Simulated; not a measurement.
**Run report: AlGeH₄Cl (charge −1), single-point calculation**

The run: single-point calculation of AlGeH₄Cl, charge −1, multiplicity 2. Method and program: HF/def2-TZVP, UHF.

The geometry was optimised with r2SCAN/def2-SVP.

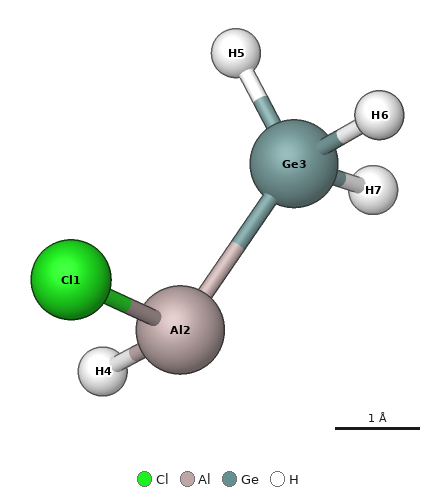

**Figure 1.** The structure (ball-and-stick view, seen at an oblique angle; atoms are numbered from 1 in the order of the input). Sticks mark near contacts. Bond lengths as drawn: Al–Cl 2.23 Å, Al–Ge 2.52 Å, Al–H 1.63 Å and Ge–H 1.56 to 1.57 Å.

## Input
```yaml
crystal:
  periodic: [false, false, false]
  atoms:
    - {symbol: Cl, position_ang: [-2.582687, -1.540048, -0.004904]}
    - {symbol: Al, position_ang: [-0.452816, -1.386508, 0.627087]}
    - {symbol: Ge, position_ang: [0.454763, 0.869968, -0.028984]}
    - {symbol: H, position_ang: [0.423197, -2.534239, -0.127924]}
    - {symbol: H, position_ang: [0.467475, 1.337738, -1.528223]}
    - {symbol: H, position_ang: [-0.205739, 2.110290, 0.656094]}
    - {symbol: H, position_ang: [1.957107, 1.074898, 0.361154]}
basis:
  gaussian: {orbitals: def2-TZVP}
total_charge: -1
magnetization: {spin_polarized: true, initial_magnetization: 1}
hamiltonian: {xc: hf}
```

Run on 1 thread of Arm Neoverse V1, 24 GiB of memory available, shared host.

Command:
```bash
dft run molecule.yaml --threads 1 --pin off --max-ram 3480MiB --events-out events.jsonl --progress --plain --runs-dir runs
```

## Log
```
Functional definition: HF
  name "HF"
  exchange = exact_x
  correlation = 0
1280 factors; their error is unknown
mean field evaluation 1: about -75623.5172 eV, gradient 1.1e1 eV
mean field evaluation 2: about -75624.8345 eV, gradient 5.5e0 eV
mean field evaluation 4: about -75625.0978 eV, gradient 7.1e-1 eV
mean field evaluation 8: about -75625.1085 eV, gradient 1.2e-1 eV
mean field evaluation 16: about -75624.8556 eV, gradient 1.1e1 eV
mean field -75626.45031958 eV, -2779.2207877953 hartree, gradient 1.1e-5 eV, S^2 0.755115; 0 other end points of the search recorded, 0 dependent functions left out
reference -75626.45031958 eV, -2779.2207877953 hartree; 34, 33 occupied and 112, 113 virtual orbitals, 1280 factors
Total energy: -75626.45031958 eV, -2779.2207877953 hartree
```

## Key numbers

- outcome: converged
- total energy: −2779.220788 hartree
- basis functions: 146
- ⟨S²⟩: 0.755
- SCF solution under orbital rotations: stable
- wall time: 5.7 s
- peak memory: 0.41 GiB
